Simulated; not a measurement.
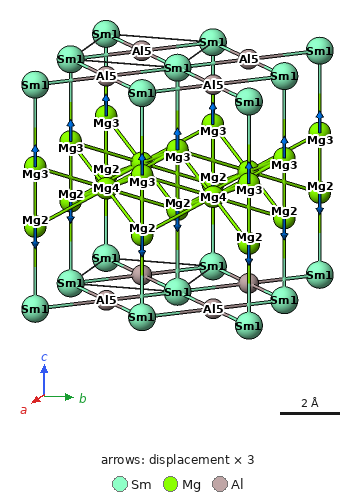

This is a relaxation of a crystal of SmMg$_{3}$Al (a generated structure, set up in P4/mmm) (coarse preliminary run). The starting structure is drawn; blue arrows show the displacements (the part carried along by the change of the cell is left out), magnified 3 times.

Style: ball-and-stick. Shown: the cell of the calculation, repeated 2 × 2 × 1 with one cell outlined, slightly off an axis.

Theory: DFT PBE, scalar-relativistic, plane waves, PAW; 4f electrons in the core of a trivalent norm-conserving potential.

The input:
```yaml
crystal:
  lattice:
    - [3.84327611, 0.0, 0.0]
    - [0.0, 3.84327611, 0.0]
    - [0.0, 0.0, 7.87867307]
  atoms:
    - { symbol: Sm, position: [0.0, 0.0, 0.0] }
    - { symbol: Mg, position: [0.0, 0.0, 0.3666724] }
    - { symbol: Mg, position: [0.0, 0.0, 0.6333276] }
    - { symbol: Mg, position: [0.5, 0.5, 0.5] }
    - { symbol: Al, position: [0.5, 0.5, 0.0] }
basis:
  ecutwfc: 690
kpoints:
  mp_grid: { grid: [4, 4, 2] }
hamiltonian:
  xc: pbe
  pseudopotentials:
    kind: paw
    paw: { Sm: "pseudopotentials/pbe/nc/lanthanide_3plus/Sm.nc.paw" }
scf:
  occupations: { method: gaussian, width: 0.1 }
  lower_state_search: "off"
output:
  forces: true
  stress: true
  eigenvalues: true
relax:
  adjacent_minimum: "off"
  f_tol: 0.04
  max_steps: 70
  cell: { stress_tol: 0.4 }
```

Run as
```bash
dft run input.yaml --threads 1 --pin off --max-ram 2560MiB --backend cpu --events-out ev --progress --plain --runs-dir out
```

> What happened in the run?

After 6 accepted moves (8 points after the start) the energy has fallen by 459 meV per atom. The largest force component goes from 4.7 to 0.018 eV/Å. The pressure goes from 14.08 to −0.04 GPa. At 2 points the geometry stayed and the basis and grid were re-selected for the new cell (energy shift of 3.2 meV per atom at most each time). The largest moves relative to the cell, 0.27 Å, are those of Mg2 and Mg3. Mg2 goes along −c. Al and Sm stay in place. The drawn cell changes as follows: a = b 3.843 → 4.108 Å (+6.9 %), c 7.879 → 9.413 Å (+19.5 %); the volume changes by +36.5 %. Near-neighbour distances that change, for instance: Mg2–Mg3 2.101 → 3.045 Å, Mg2–Mg4 2.914 → 3.279 Å, Sm1–Mg2 2.889 → 3.184 Å, Sm1–Al5 2.718 → 2.905 Å. Among the angles between lasting bonds that change: Mg4–Mg2–Mg4 137.7° → 124.7°, Sm1–Mg2–Mg4 111.1° → 117.7°, Mg3–Mg2–Mg4 68.9° → 62.3°. The space group stays P4/mmm (No. 123). The run took 96 s on 1 thread of AMD EPYC (Zen 3), on a shared host, peak memory 0.49 GiB.

Limits of the set-up: the k-point mesh may be coarse for a cell with partly filled bands.
